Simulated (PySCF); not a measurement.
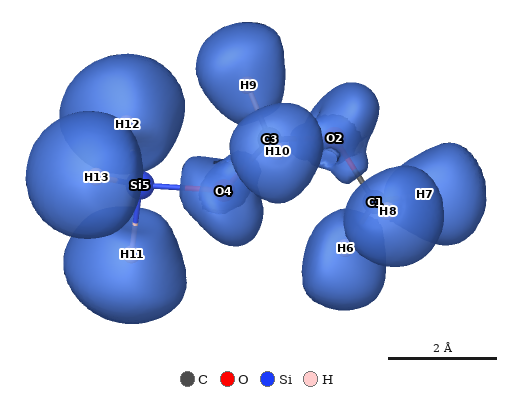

C2H8O2Si. Isosurface of the electron localisation function at 0.75 (blue), seen at a tilt. Core shells and regions of very low density are left out.

Geometry: GFN2-xTB.

These are results of PBE0/pcSseg-1, SCF density, gas phase, non-relativistic in PySCF, not measurements.

```xyz
13

C    -2.1300    0.2251   -0.5286
O    -1.1241   -0.6873   -0.9252
C    -0.1274   -0.8570    0.0175
O     0.5915    0.3093    0.2206
Si    2.1924    0.5543    0.3028
H    -1.7085    1.2157   -0.3406
H    -2.8379    0.2749   -1.3522
H    -2.6357   -0.1292    0.3774
H     0.5100   -1.6609   -0.3671
H    -0.5556   -1.1660    0.9904
H     2.2057    2.0069    0.3332
H     2.8817   -0.0273   -0.8504
H     2.7334   -0.0580    1.5208
```

Identify the bonds, lone pairs and shells in this picture.

The ELF exceeds this value in eight regions around hydrogen nuclei and two regions on O in which the atom's valence shell and bonds are merged.

Values along some short contacts:
C–O (1.38 Å): the ELF peaks at about 0.90 between the atoms, as expected for a polar covalent bond. Si–O (1.62 Å): the ELF peaks at about 0.85 between the atoms, as expected for a polar covalent bond.

Time and hardware: the PBE0/pcSseg-1 NMR shielding run behind this (13 atoms in its input) took 7.8 s on one thread of AMD EPYC 9R45, with a peak memory of 0.63 GiB. The host was shared with other jobs, which can slow a run.
